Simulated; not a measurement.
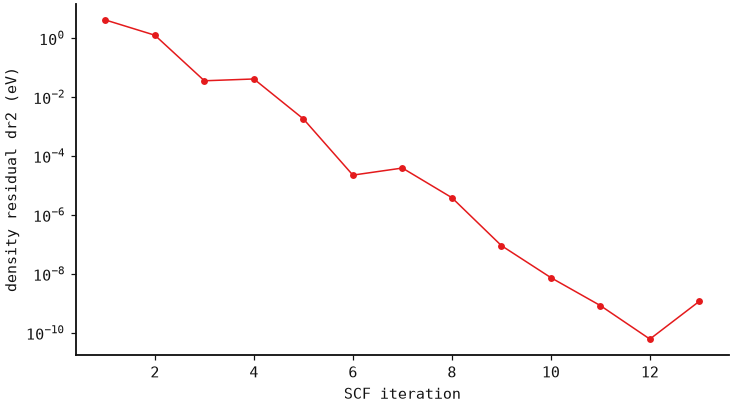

The plot shows the SCF iterations of a calculation: density residual dr2. dr2 is the charge part; the magnetisation has a residual of its own.

TiHO (6 atoms in the cell), run with an electronic-structure code.

```
crystal:
  lattice:
    - [3.2284598953, 0.0, 0.0]
    - [0.0, 3.3643240924, 0.0]
    - [0.0, 0.0, 4.881397028]
  atoms:
    - { symbol: Ti, position: [0.0, 0.5, 0.0], spin: -0.51 }
    - { symbol: Ti, position: [0.5, 0.0, 0.5], spin: -0.51 }
    - { symbol: H, position: [0.5, 0.5, 0.25711253] }
    - { symbol: H, position: [0.5, 0.5, 0.74288747] }
    - { symbol: O, position: [0.0, 0.0, 0.7547612181] }
    - { symbol: O, position: [0.0, 0.0, 0.2452387819] }
basis:
  ecutwfc: 420
kpoints:
  mp_grid: { grid: [1, 1, 1] }
hamiltonian:
  xc: pbe
scf:
  occupations: { method: gaussian, width: 0.1 }
  max_iter: 50
output:
  forces: true
  eigenvalues: true
  stress: true
magnetization:
  spin_polarized: true
```

Launched with:
```bash
dft run input.yaml --threads 1 --pin off --max-ram 2560MiB --backend cpu --events-out ev --progress --plain --runs-dir out
```

Q: Did the calculation converge?

A: Converged, in 13 iterations. The residual comes down, with one marked jump up, by a factor of about 20, at step 13.

Q: Read the residual at the first and at the last step drawn.

A: It starts near 4 and ends near 10⁻⁹ eV.

Q: Is anything amiss with this input?

A: The input holds a fault (one k-point for a small cell). The SCF closed all the same, which doesn't make the results meaningful for the real system.

Time and hardware: the run behind this (6 atoms in its input) took 7.3 s on one thread of Intel Xeon at 2.5 GHz (Skylake/Cascade Lake), with a peak memory of 0.32 GiB. The host was shared, and the program was a development build.
